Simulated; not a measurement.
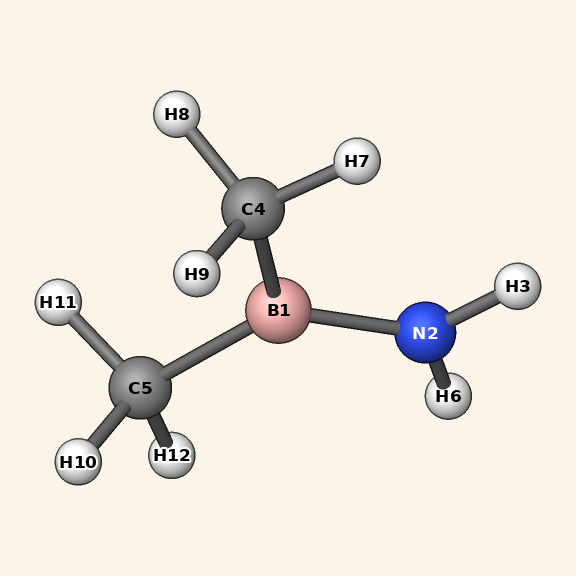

The questions are on Mulliken charges. The geometry was computed by an optimisation with PBE0-D4/def2-TZVP. Properties computed with RKS PBE0-D4/def2-TZVP.

Question: Which atom carries the highest charge (most positive or least negative)?

Answer: H3, H6 (0.23 e).

Question: And the lowest?

Answer: N2 (−0.48 e).

Give the Mulliken charges atom by atom.

| atom | value (e) |
| --- | --- |
| B1 | 0.20 |
| N2 | −0.48 |
| H3 | 0.23 |
| C4 | −0.46 |
| C5 | −0.46 |
| H6 | 0.23 |
| H7 | 0.11 |
| H8 | 0.13 |
| H9 | 0.13 |
| H10 | 0.13 |
| H11 | 0.13 |
| H12 | 0.11 |

Mulliken values depend strongly on the basis set and can even reverse the polarity of a bond.

Timing: the PBE0-D4/def2-TZVP vibrational analysis behind this (12 atoms in its input) took 65 s of wall time on one NVIDIA H100 GPU, with 6 threads (processor not recorded). The GPU was shared, so the time is rough. The program was a development build.
